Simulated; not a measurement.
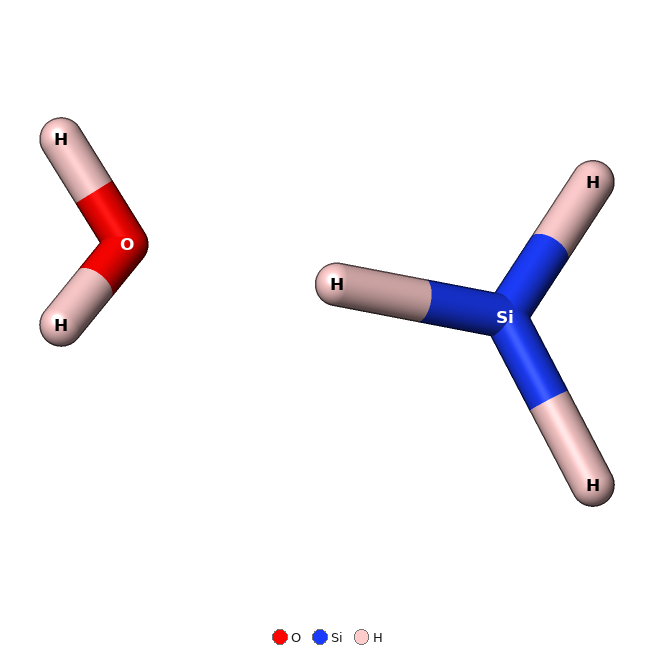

Charge +1, singlet. Computed geometry: PBE0-D4/def2-TZVP optimisation. No frequency run is at hand to confirm it as a minimum. Properties computed with RKS PBE0-D4/def2-TZVPP.

**What is the LUMO energy (Kohn–Sham orbital)?**

−9.45 eV.

**Give the HOMO energy (Kohn–Sham orbital) at this level.**

−13.57 eV.

**What is the dispersion correction?**

−3.9 kJ/mol.

Timing: the PBE0-D4/def2-TZVPP run behind this (7 atoms in its input) took 0.95 s on 2 threads of Arm Neoverse V2. The host was shared with other jobs. The program was a development build.
